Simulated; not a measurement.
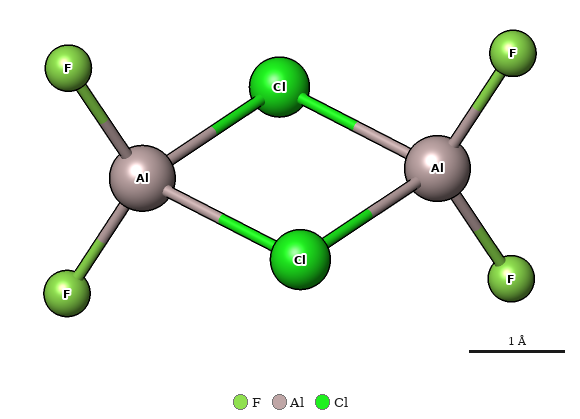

**Figure 1.** The input geometry (ball-and-stick view, seen at a tilt). Sticks mark near contacts.

**Al2Cl2F4: single-point calculation**

- system: Al2Cl2F4, SMILES [F][Al-]1([F])[Cl+][Al-]([F])([F])[Cl+]1
- method: RKS B2GP-PLYP/pcseg-2

The geometry comes from this level: PBE0-D4/def2-TZVP.

Input file:
```yaml
crystal:
  periodic: [false, false, false]
  atoms:
    - {symbol: F, position_ang: [1.817368, -0.746723, 1.919489]}
    - {symbol: Al, position_ang: [0.860599, -1.122074, 0.650523]}
    - {symbol: F, position_ang: [0.774491, -2.633879, 0.039288]}
    - {symbol: Cl, position_ang: [1.219880, 0.344030, -1.020390]}
    - {symbol: Al, position_ang: [-0.860589, 1.122105, -0.650505]}
    - {symbol: F, position_ang: [-0.775936, 2.634597, -0.040777]}
    - {symbol: F, position_ang: [-1.816664, 0.744618, -1.919361]}
    - {symbol: Cl, position_ang: [-1.219150, -0.342684, 1.021732]}
basis:
  gaussian: {orbitals: pcseg-2, fitting: {mean_field: def2-universal-jkfit}}
hamiltonian: {xc: {name: B2GP-PLYP}}
accuracy: high
multiplicity: 3
```

Hardware: 4 threads of Arm Neoverse V1, 23 GiB of memory available, shared host.

Launch command:
```bash
dft run in.yaml --threads 4 --pin off --events-out ev --progress --plain --max-ram 11315MiB
```

What the program printed:
```
Error: YAML parse error: error: line 16 column 1: unknown field `multiplicity`, expected one of crystal, accuracy, basis, kpoints, hamiltonian, magnetization, projection, total_charge, correlation, batch, efield, external_charges, scf, relax, neb, saddle, md, ramp, phonons, dielectric, real_time, elastic, magnetic_configurations, gw, evaluate, workflow, output, checkpoint, execution
  --> <input>:16:1
   |
14 | hamiltonian: {xc: {name: B2GP-PLYP}}
15 | accuracy: high
16 | multiplicity: 3
   | ^ unknown field `multiplicity`, expected one of crystal, accuracy, basis, kpoints, hamiltonian, magnetization, projection, total_charge, correlation, batch, efield, external_charges, scf, relax, neb, saddle, md, ramp, phonons, dielectric, real_time, elastic, magnetic_configurations, gw, evaluate, workflow, output, checkpoint, execution
```

Outcome:

```tsv
quantity	value
outcome	refused by the program
```

The input was spoiled on purpose: key. The program refused the input: “YAML parse error: error: line 16 column 1: unknown field `multiplicity`, expected one of crystal, accuracy, basis, kpoints, hamiltonian, magnetization, projection, total_charge, correlation, batch, efield, external_charges, scf, relax, neb, saddle, md, ramp, phonons, dielectric, real_time, elastic, …”

The run behind this (8 atoms in its input) lasted 0.05 s of wall time on 4 threads of Arm Neoverse V1. The machine was shared with other jobs. The program was a development build.
